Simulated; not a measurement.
# Ca on Cu(111): change of the work function, part 2 of 3

How does Ca on the fcc site change the work function of Cu(111) as the layer fills?

Plane-wave DFT, PBE, built-in PAW.

So far, work function, upper face (eV): step 2 (the clean slab) 4.79.

## 3. Adsorbate added, k-mesh 4×4×1, coverage 0.111 ML

System of this step: Ca/Cu(111). The cell holds 37 atoms: 36 Cu and 1 Ca. Its edges and angles: a = 7.658 Å, b = 7.658 Å, c = 27.062 Å, α = 90.0°, β = 90.0°, γ = 60.0°. Vacuum lies along c.

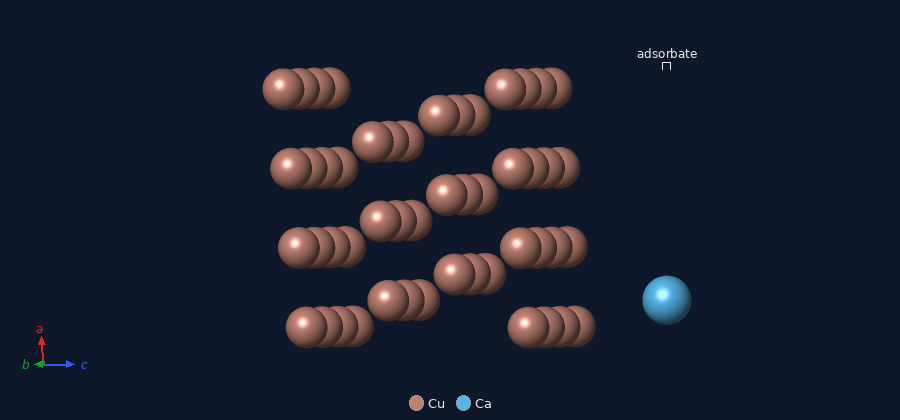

The cell of this step (copper pink, calcium blue). Some periodic images of atoms are drawn too.

The clean slab as it ended is repeated in the plane and the adsorbate is set on one face; the cell's size fixes the coverage, and the k-mesh shrinks with it to keep the sampling density about even. Adsorbate and upper layers relax, since the dipole depends on the height.

The input, input.yaml:

```yaml
crystal:
  lattice:
    - [7.6579664403, 1.0e-10, 0.0]
    - [3.8289832201, 6.6319934787, 0.0]
    - [0.0, 0.0, 27.061992489]
  atoms:
    - { symbol: Cu, position: [0.0, 0.0, 0.3325697472] }
    - { symbol: Cu, position: [0.1111111111, 0.1111111111, 0.409586784] }
    - { symbol: Cu, position: [0.2222222222, 0.2222222222, 0.4866038208] }
    - { symbol: Cu, position: [0.0, 0.0, 0.5636208577] }
    - { symbol: Cu, position: [0.0, 0.3333333333, 0.3325697472] }
    - { symbol: Cu, position: [0.1111111111, 0.4444444444, 0.409586784] }
    - { symbol: Cu, position: [0.2222222222, 0.5555555556, 0.4866038208] }
    - { symbol: Cu, position: [0.0, 0.3333333333, 0.5636208577] }
    - { symbol: Cu, position: [0.0, 0.6666666667, 0.3325697472] }
    - { symbol: Cu, position: [0.1111111111, 0.7777777778, 0.409586784] }
    - { symbol: Cu, position: [0.2222222222, 0.8888888889, 0.4866038208] }
    - { symbol: Cu, position: [0.0, 0.6666666667, 0.5636208577] }
    - { symbol: Cu, position: [0.3333333333, 0.0, 0.3325697472] }
    - { symbol: Cu, position: [0.4444444444, 0.1111111111, 0.409586784] }
    - { symbol: Cu, position: [0.5555555556, 0.2222222222, 0.4866038208] }
    - { symbol: Cu, position: [0.3333333333, 0.0, 0.5636208577] }
    - { symbol: Cu, position: [0.3333333333, 0.3333333333, 0.3325697472] }
    - { symbol: Cu, position: [0.4444444444, 0.4444444444, 0.409586784] }
    - { symbol: Cu, position: [0.5555555556, 0.5555555556, 0.4866038208] }
    - { symbol: Cu, position: [0.3333333333, 0.3333333333, 0.5636208577] }
    - { symbol: Cu, position: [0.3333333333, 0.6666666667, 0.3325697472] }
    - { symbol: Cu, position: [0.4444444444, 0.7777777778, 0.409586784] }
    - { symbol: Cu, position: [0.5555555556, 0.8888888889, 0.4866038208] }
    - { symbol: Cu, position: [0.3333333333, 0.6666666667, 0.5636208577] }
    - { symbol: Cu, position: [0.6666666667, 0.0, 0.3325697472] }
    - { symbol: Cu, position: [0.7777777778, 0.1111111111, 0.409586784] }
    - { symbol: Cu, position: [0.8888888889, 0.2222222222, 0.4866038208] }
    - { symbol: Cu, position: [0.6666666667, 0.0, 0.5636208577] }
    - { symbol: Cu, position: [0.6666666667, 0.3333333333, 0.3325697472] }
    - { symbol: Cu, position: [0.7777777778, 0.4444444444, 0.409586784] }
    - { symbol: Cu, position: [0.8888888889, 0.5555555556, 0.4866038208] }
    - { symbol: Cu, position: [0.6666666667, 0.3333333333, 0.5636208577] }
    - { symbol: Cu, position: [0.6666666667, 0.6666666667, 0.3325697472] }
    - { symbol: Cu, position: [0.7777777778, 0.7777777778, 0.409586784] }
    - { symbol: Cu, position: [0.8888888889, 0.8888888889, 0.4866038208] }
    - { symbol: Cu, position: [0.6666666667, 0.6666666667, 0.5636208577] }
    - { symbol: Ca, position: [0.1111111111, 0.1111111111, 0.6674302528] }
kpoints:
  mp_grid: { grid: [4, 4, 1] }
hamiltonian:
  xc: pbe
scf:
  occupations: { method: fermi_dirac, width: 0.1 }
  convergence: { dr2_threshold: 1.0e-08 }
efield:
  axis: 3
  dipole_correction: true
  ramp_position: 0.97
  ramp_width: 0.06
relax:
  f_tol: 0.02
  max_steps: 60
  constraints:
    - { sites: [0, 1, 4, 5, 8, 9, 12, 13, 16, 17, 20, 21, 24, 25, 28, 29, 32, 33] }
output:
  write_potential: true
  write_density: true
  volumetric_format: npy
```

Started as:

```
$ dft run input.yaml --threads 4 --pin off --max-ram 16384MiB --backend cpu --events-out ev --progress --plain --runs-dir out
```

Numbers of over 12 decimals in the logs are rounded to 6 here.

The log of the run:

```text
[...]
Crystal: 37 atoms, lattice volume = 1374.413 Å³
Basis set: ecut = 420 eV, 26917 PW (Γ), exchange–correlation on 108×108×384 points (8 copies of the dense FFT grid, shifted against one another)
Bands: 417, of which v1, the nominal top of the filled ones, is band 347 counted from 1 (346 counted from 0)
Symmetry: 6 space group operations
[...]
k-points: 4 of 16 (time reversal used)
[...]
SCF iter   1: F=—  HF=-240315.240308 eV  |F-HF|=—  |Δ(HF+E_count)|=         —  Δρ=3.73e-3  dr2=4.66e0  ethr=1.77e-3  p=0.757 e·Å  D=9.97e-2 V/Å  ΔV_dip=-2.70 eV  dr2_dipole=2.66e0  V_vac-E_F(+/−)=2.11/4.81 eV  ⟨swp⟩=8.8  Hψ=7205  notcnv=0  defer=137
[...]
SCF iter  15: F=-240315.142025 eV  HF=-240315.142025 eV  |F-HF|=9.26e-9  |Δ(HF+E_count)|=   4.00e-8  Δρ=7.64e-7  dr2=6.88e-9  ethr=1.44e-12  p=0.620 e·Å  D=8.16e-2 V/Å  ΔV_dip=-2.21 eV  dr2_dipole=2.08e-11  V_vac-E_F(+/−)=2.59/4.80 eV  ⟨swp⟩=9.2  Hψ=10247  notcnv=0
SCF 1 converged in 15 iterations: F = -240315.142025 eV  dr2 = 6.88e-9
[...]
relax step   1: F+E_penalty+E_count = -240315.14202471 eV  Δ(F+E_penalty+E_count) = +0.000e0 eV  max|allowed force component| = 1.308e0 eV/Å  Δτ_max = 0.0000 Å  (15 SCF iters, accepted)
[...]
iter 1 solved again at ethr=1.87e-5 eV; its pass at ethr=3.10e-3 eV (dr2=1.29e-1 eV) is discarded
[...]
SCF iter  12: F=-240315.375329 eV  HF=-240315.375329 eV  |F-HF|=1.54e-8  |Δ(HF+E_count)|=   6.02e-8  Δρ=7.98e-7  dr2=8.32e-9  ethr=1.44e-12  p=0.658 e·Å  D=8.66e-2 V/Å  ΔV_dip=-2.34 eV  dr2_dipole=3.31e-11  V_vac-E_F(+/−)=2.46/4.80 eV  ⟨swp⟩=10.0  Hψ=11060  notcnv=0
SCF 2 converged in 12 iterations: F = -240315.375329 eV  dr2 = 8.32e-9
relax step   2: F+E_penalty+E_count = -240315.37532868 eV  Δ(F+E_penalty+E_count) = -2.333e-1 eV  max|allowed force component| = 1.046e0 eV/Å  Δτ_max = 0.1954 Å  (12 SCF iters, accepted)
SCF iter   1: F=—  HF=-240315.556533 eV  |F-HF|=—  |Δ(HF+E_count)|=         —  Δρ=1.97e-3  dr2=1.15e-1  ethr=1.05e-4  p=0.658 e·Å  D=8.66e-2 V/Å  ΔV_dip=-2.34 eV  dr2_dipole=5.19e-3  V_vac-E_F(+/−)=2.46/4.81 eV  ⟨swp⟩=7.5  Hψ=6374  notcnv=0  defer=149
[...]
SCF iter  12: F=-240315.537164 eV  HF=-240315.537164 eV  |F-HF|=7.74e-9  |Δ(HF+E_count)|=   1.28e-7  Δρ=8.56e-7  dr2=9.10e-9  ethr=1.44e-12  p=0.693 e·Å  D=9.12e-2 V/Å  ΔV_dip=-2.47 eV  dr2_dipole=2.89e-10  V_vac-E_F(+/−)=2.33/4.80 eV  ⟨swp⟩=10.0  Hψ=11353  notcnv=0
SCF 3 converged in 12 iterations: F = -240315.537164 eV  dr2 = 9.10e-9
[...]
relax step   3: F+E_penalty+E_count = -240315.53716435 eV  Δ(F+E_penalty+E_count) = -1.618e-1 eV  max|allowed force component| = 4.232e-1 eV/Å  Δτ_max = 0.1986 Å  (12 SCF iters, accepted)
[...]
relax step   4: F+E_penalty+E_count = -240315.56913234 eV  Δ(F+E_penalty+E_count) = -3.197e-2 eV  max|allowed force component| = 3.043e-1 eV/Å  Δτ_max = 0.1871 Å  (13 SCF iters, accepted)
[...]
relax step   5: F+E_penalty+E_count = -240315.58184757 eV  Δ(F+E_penalty+E_count) = -1.272e-2 eV  max|allowed force component| = 3.081e-2 eV/Å  Δτ_max = 0.0255 Å  (12 SCF iters, accepted)
SCF iter   1: F=—  HF=-240315.581972 eV  |F-HF|=—  |Δ(HF+E_count)|=         —  Δρ=2.70e-4  dr2=5.53e-4  ethr=1.13e-6  p=0.701 e·Å  D=9.23e-2 V/Å  ΔV_dip=-2.50 eV  dr2_dipole=4.62e-5  V_vac-E_F(+/−)=2.30/4.80 eV  ⟨swp⟩=3.0  Hψ=3462  notcnv=0  defer=166
[...]
SCF iter   9: F=-240315.582167 eV  HF=-240315.582167 eV  |F-HF|=3.00e-9  |Δ(HF+E_count)|=   2.85e-9  Δρ=3.38e-7  dr2=2.08e-9  ethr=1.44e-12  p=0.701 e·Å  D=9.23e-2 V/Å  ΔV_dip=-2.50 eV  dr2_dipole=2.70e-10  V_vac-E_F(+/−)=2.30/4.80 eV  ⟨swp⟩=8.5  Hψ=10090  notcnv=0
SCF 6 converged in 9 iterations: F = -240315.582167 eV  dr2 = 2.08e-9
relax step   6: F+E_penalty+E_count = -240315.58216742 eV  Δ(F+E_penalty+E_count) = -3.199e-4 eV  max|allowed force component| = 8.112e-3 eV/Å  Δτ_max = 0.0066 Å  (9 SCF iters, accepted)
NSCF: frozen V_eff on 4 k-points
[...]
WARN: The output density's exchange-correlation potential varies sharply where the density is thin. Do not read a vacuum level from v_tot or v_xc, or from such a field of the output density. On a cell that repeats whose density bears no net charge and no dipole along the vacuum's axis use v_es (v_loc + v_h of the components); under efield.dipole_correction with no amplitude use v_es + v_field, which holds any externa [...]
SCF converged after 9 iterations
Free energy (F): -240315.582167 eV
[...]
Internal energy: -240315.139438 eV  (E = F + TS)
E sigma→0 (E₀):  -240315.360803 eV
Entropy (-TS):   -0.442729 eV (-11.966 meV/atom)
Fermi energy:    3.062561 eV
Dipole field:    D = 0.092243 V/Å  (p = 0.700628 e·Å, saw-weighted, corrected)
Work function:   Φ+ = 2.3017 eV   Φ− = 4.7980 eV
[...]
--- Forces (eV/Å), atoms counted from 1 ---
  atom   1  Cu    -0.00873884    -0.00504537    -0.00004944
  atom   2  Cu     0.00000000     0.00000000    -0.09496938
  atom   3  Cu    -0.00025439    -0.00014687     0.00185350
  atom   4  Cu    -0.00702479    -0.00405577     0.00135390
  atom   5  Cu    -0.00000000     0.01009075    -0.00004944
  atom   6  Cu     0.02501306     0.03215527     0.00506631
  atom   7  Cu    -0.00107790     0.00062233    -0.00061505
  atom   8  Cu    -0.00000000     0.00811153     0.00135390
  atom   9  Cu    -0.00623354     0.00359894     0.00065916
  atom  10  Cu    -0.01534075    -0.03773958     0.00506631
  atom  11  Cu    -0.00000000     0.00029374     0.00185350
  atom  12  Cu     0.00099274    -0.00057316    -0.00102494
  atom  13  Cu     0.00873884    -0.00504537    -0.00004944
  atom  14  Cu     0.04035381     0.00558431     0.00506631
  atom  15  Cu     0.00000000    -0.00124465    -0.00061505
  atom  16  Cu     0.00702479    -0.00405577     0.00135390
  atom  17  Cu     0.00630700     0.00364135     0.01014414
  atom  18  Cu     0.00000000    -0.00000000     0.10715858
  atom  19  Cu     0.00107790     0.00062233    -0.00061505
  atom  20  Cu    -0.00030537    -0.00017631    -0.00205023
  atom  21  Cu     0.00000000    -0.00728270     0.01014414
  atom  22  Cu     0.01534075    -0.03773958     0.00506631
  atom  23  Cu     0.00017112    -0.00009879     0.00027761
  atom  24  Cu    -0.00000000     0.00035261    -0.00205023
  atom  25  Cu     0.00000000    -0.00719787     0.00065916
  atom  26  Cu    -0.04035381     0.00558431     0.00506631
  atom  27  Cu     0.00025439    -0.00014687     0.00185350
  atom  28  Cu    -0.00000000     0.00114632    -0.00102494
  atom  29  Cu    -0.00630700     0.00364135     0.01014414
  atom  30  Cu    -0.02501306     0.03215527     0.00506631
  atom  31  Cu    -0.00000000     0.00019759     0.00027761
  atom  32  Cu     0.00030537    -0.00017631    -0.00205023
  atom  33  Cu     0.00623354     0.00359894     0.00065916
  atom  34  Cu    -0.00000000     0.00000000    -0.07495209
  atom  35  Cu    -0.00017112    -0.00009879     0.00027761
  atom  36  Cu    -0.00099274    -0.00057316    -0.00102494
  atom  37  Ca     0.00000000     0.00000000     0.00076753
  max |Σ_I F_I| component: 4.85e-5 eV/Å
--- Band table (eV) ---
  k-point 0: bands = [... 343 lower, 1.4822, 2.3858, 2.4174, 2.4174, 2.5557, 2.5557, 2.5558, 2.5974, ... 66 higher]
  k-point 1: bands = [... 343 lower, 2.0764, 2.2633, 2.3006, 2.3491, 2.9567, 3.2638, 3.2660, 3.5272, ... 66 higher]
  k-point 2: bands = [... 343 lower, 2.8779, 2.8826, 2.8837, 2.8885, 3.3940, 3.4036, 3.4123, 3.4428, ... 66 higher]
  k-point 3: bands = [... 343 lower, 2.8310, 2.9004, 3.0948, 3.1681, 3.2503, 3.3262, 3.4178, 3.4473, ... 66 higher]
--- Relaxed structure (6 steps of the walk, 6 accepted, 0 SCFs on fresh bases) ---
  F+E_penalty+E_count = -240315.58216742 eV   max|allowed force component| = 8.112e-3 eV/Å
  atoms:
    - { symbol: Cu, position: [1.1111113280699722e-11, 1.111111328069972e-11, 0.332570] }
    - { symbol: Cu, position: [0.111111, 0.111111, 0.409587] }
    - { symbol: Cu, position: [0.222707, 0.222707, 0.485680] }
    - { symbol: Cu, position: [-0.00176541, -0.00176541, 0.561391] }
    - { symbol: Cu, position: [1.1111167541599798e-11, 0.333333, 0.332570] }
    - { symbol: Cu, position: [0.111111, 0.444444, 0.409587] }
    - { symbol: Cu, position: [0.222758, 0.555288, 0.487582] }
    - { symbol: Cu, position: [-0.00176541, 0.336864, 0.561391] }
    - { symbol: Cu, position: [-2.2222168549745902e-11, 0.666667, 0.332570] }
    - { symbol: Cu, position: [0.111111, 0.777778, 0.409587] }
    - { symbol: Cu, position: [0.222707, 0.887919, 0.485680] }
    - { symbol: Cu, position: [-0.000171114, 0.666752, 0.564625] }
    - { symbol: Cu, position: [0.333333, 1.1111113280699722e-11, 0.332570] }
    - { symbol: Cu, position: [0.444444, 0.111111, 0.409587] }
    - { symbol: Cu, position: [0.555288, 0.222758, 0.487582] }
    - { symbol: Cu, position: [0.336864, -0.00176541, 0.561391] }
    - { symbol: Cu, position: [0.333333, 0.333333, 0.332570] }
    - { symbol: Cu, position: [0.444444, 0.444444, 0.409587] }
    - { symbol: Cu, position: [0.555288, 0.555288, 0.487582] }
    - { symbol: Cu, position: [0.332236, 0.332236, 0.565637] }
    - { symbol: Cu, position: [0.333333, 0.666667, 0.332570] }
    - { symbol: Cu, position: [0.444444, 0.777778, 0.409587] }
    - { symbol: Cu, position: [0.557327, 0.888003, 0.486108] }
    - { symbol: Cu, position: [0.332236, 0.668862, 0.565637] }
    - { symbol: Cu, position: [0.666667, -2.2222204306928896e-11, 0.332570] }
    - { symbol: Cu, position: [0.777778, 0.111111, 0.409587] }
    - { symbol: Cu, position: [0.887919, 0.222707, 0.485680] }
    - { symbol: Cu, position: [0.666752, -0.000171114, 0.564625] }
    - { symbol: Cu, position: [0.666667, 0.333333, 0.332570] }
    - { symbol: Cu, position: [0.777778, 0.444444, 0.409587] }
    - { symbol: Cu, position: [0.888003, 0.557327, 0.486108] }
    - { symbol: Cu, position: [0.668862, 0.332236, 0.565637] }
    - { symbol: Cu, position: [0.666667, 0.666667, 0.332570] }
    - { symbol: Cu, position: [0.777778, 0.777778, 0.409587] }
    - { symbol: Cu, position: [0.888003, 0.888003, 0.486108] }
    - { symbol: Cu, position: [0.666752, 0.666752, 0.564625] }
    - { symbol: Ca, position: [0.111111, 0.111111, 0.646863] }
```

The job ended after 18 min (4 threads of Arm Neoverse V1, shared host; peak memory 9.8 GiB).

Relaxation path:

| step | energy less that of the first step (eV) | largest force component (eV/Å) |
| --- | --- | --- |
| 1 | 0.0000 | 1.3084 |
| 2 | -0.2333 | 1.0457 |
| 3 | -0.3951 | 0.4232 |
| 4 | -0.4271 | 0.3043 |
| 5 | -0.4398 | 0.0308 |
| 6 | -0.4401 | 0.0081 |

Forces are held to the 6 operations that the run works with; a distortion that breaks them can't arise in this run.

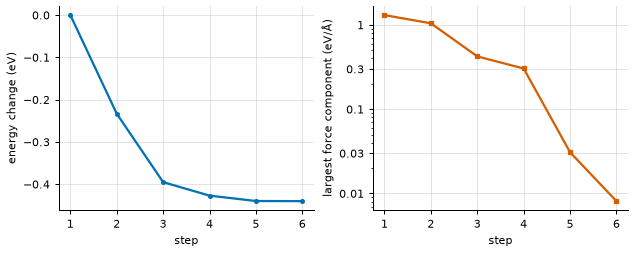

Energy and largest force along the relaxation.

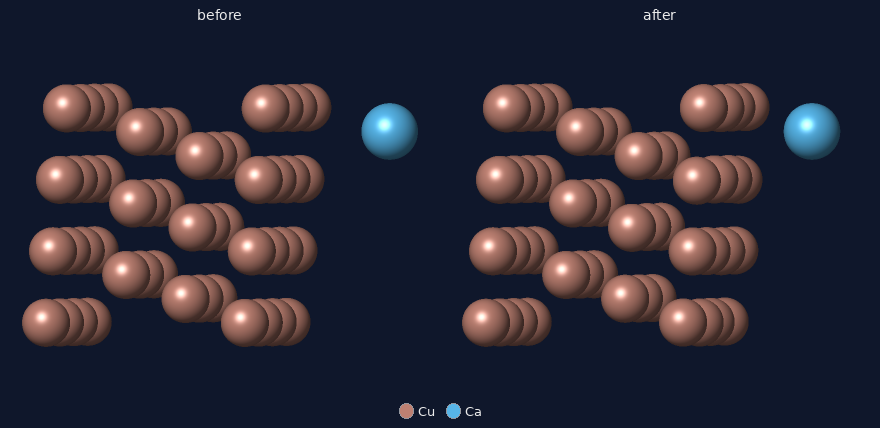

The structure before and after the relaxation, drawn at the same scale.

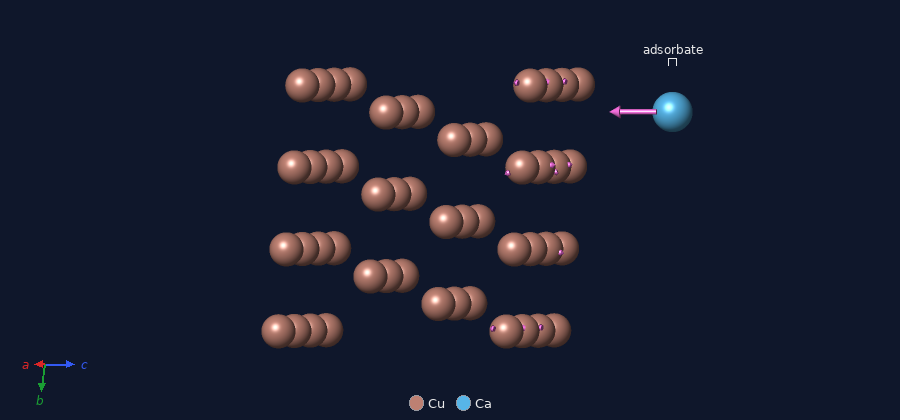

Displacements in the relaxation, exaggerated; the longest in the cell stands for 0.56 Å. Some periodic images of atoms are drawn too.

The atoms that moved most (Å):

| atom | dx | dy | dz | length |
| --- | --- | --- | --- | --- |
| Ca37 | 0.000 | 0.000 | -0.557 | 0.557 |
| Cu4 | -0.020 | -0.012 | -0.060 | 0.065 |
| Cu8 | 0.000 | 0.023 | -0.060 | 0.065 |
| Cu16 | 0.020 | -0.012 | -0.060 | 0.065 |
| Cu32 | 0.013 | -0.007 | 0.055 | 0.056 |
| Cu20 | -0.013 | -0.007 | 0.055 | 0.056 |
| Cu24 | 0.000 | 0.015 | 0.055 | 0.056 |
| Cu36 | 0.001 | 0.001 | 0.027 | 0.027 |

The relaxed structure:

```cif
data_structure
_symmetry_space_group_name_H-M 'P 1'
_symmetry_Int_Tables_number 1
_cell_length_a 7.6580
_cell_length_b 7.6580
_cell_length_c 27.0620
_cell_angle_alpha 90.000
_cell_angle_beta 90.000
_cell_angle_gamma 60.000
_cell_volume 1374.41
loop_
_atom_site_label
_atom_site_type_symbol
_atom_site_fract_x
_atom_site_fract_y
_atom_site_fract_z
_atom_site_occupancy
Cu1 Cu 0.00000 0.00000 0.33257 1
Cu2 Cu 0.11111 0.11111 0.40959 1
Cu3 Cu 0.22271 0.22271 0.48568 1
Cu4 Cu 0.99823 0.99823 0.56139 1
Cu5 Cu 0.00000 0.33333 0.33257 1
Cu6 Cu 0.11111 0.44444 0.40959 1
Cu7 Cu 0.22276 0.55529 0.48758 1
Cu8 Cu 0.99823 0.33686 0.56139 1
Cu9 Cu 0.00000 0.66667 0.33257 1
Cu10 Cu 0.11111 0.77778 0.40959 1
Cu11 Cu 0.22271 0.88792 0.48568 1
Cu12 Cu 0.99983 0.66675 0.56463 1
Cu13 Cu 0.33333 0.00000 0.33257 1
Cu14 Cu 0.44444 0.11111 0.40959 1
Cu15 Cu 0.55529 0.22276 0.48758 1
Cu16 Cu 0.33686 0.99823 0.56139 1
Cu17 Cu 0.33333 0.33333 0.33257 1
Cu18 Cu 0.44444 0.44444 0.40959 1
Cu19 Cu 0.55529 0.55529 0.48758 1
Cu20 Cu 0.33224 0.33224 0.56564 1
Cu21 Cu 0.33333 0.66667 0.33257 1
Cu22 Cu 0.44444 0.77778 0.40959 1
Cu23 Cu 0.55733 0.88800 0.48611 1
Cu24 Cu 0.33224 0.66886 0.56564 1
Cu25 Cu 0.66667 0.00000 0.33257 1
Cu26 Cu 0.77778 0.11111 0.40959 1
Cu27 Cu 0.88792 0.22271 0.48568 1
Cu28 Cu 0.66675 0.99983 0.56463 1
Cu29 Cu 0.66667 0.33333 0.33257 1
Cu30 Cu 0.77778 0.44444 0.40959 1
Cu31 Cu 0.88800 0.55733 0.48611 1
Cu32 Cu 0.66886 0.33224 0.56564 1
Cu33 Cu 0.66667 0.66667 0.33257 1
Cu34 Cu 0.77778 0.77778 0.40959 1
Cu35 Cu 0.88800 0.88800 0.48611 1
Cu36 Cu 0.66675 0.66675 0.56463 1
Ca37 Ca 0.11111 0.11111 0.64686 1
```

Numbers from this step:

```yaml
energy_at_zero_smearing: -240315.3608 eV
work_function_upper_face: 2.302 eV
work_function_lower_face: 4.798 eV
dipole_along_the_normal: 0.7006 e·Å
step_between_the_vacuum_levels: -2.496 eV
```

Running mean over 2.084 Å of the planar mean; the ramp of the sawtooth is left out. Table of electron's electrostatic potential energy less the Fermi level by z:

| z (Å) | electron's electrostatic potential energy less the Fermi level (eV) |
| --- | --- |
| 4 | 4.80 |
| 6 | 4.74 |
| 8 | -2.77 |
| 10 | -8.81 |
| 12 | -8.86 |
| 14 | -8.74 |
| 16 | -5.95 |
| 18 | 0.974 |
| 20 | 2.20 |
| 22 | 2.30 |

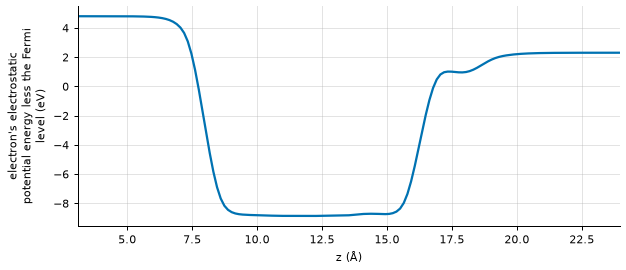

Electron's electrostatic potential energy less the Fermi level against z.

The relaxation took 6 steps and lowered the energy by 0.44 eV; the largest force on the free atoms ends at 0.0081 eV/Å.

The covered face has 2.30 eV, -2.48 eV against the clean one; the bare back face has moved by +0.01 eV, a measure of how thin the slab is.

(Part 2 of 3 ends here.)

[Logs are printed without paths, hosts, clocks, repeated set-up lines and the standing remarks that a program may print on its own settings, such as how far it seeks lower states.]

[Hosts, paths, dates, database ids (printed as entryN), source tags and the programs' standing remarks are cut or masked in the printed files.]

[Maps of the electrostatic potential energy from the program leave out the sawtooth potential of an applied field or a dipole correction, so their vacuum need not be flat; planar profiles and work functions include it.]
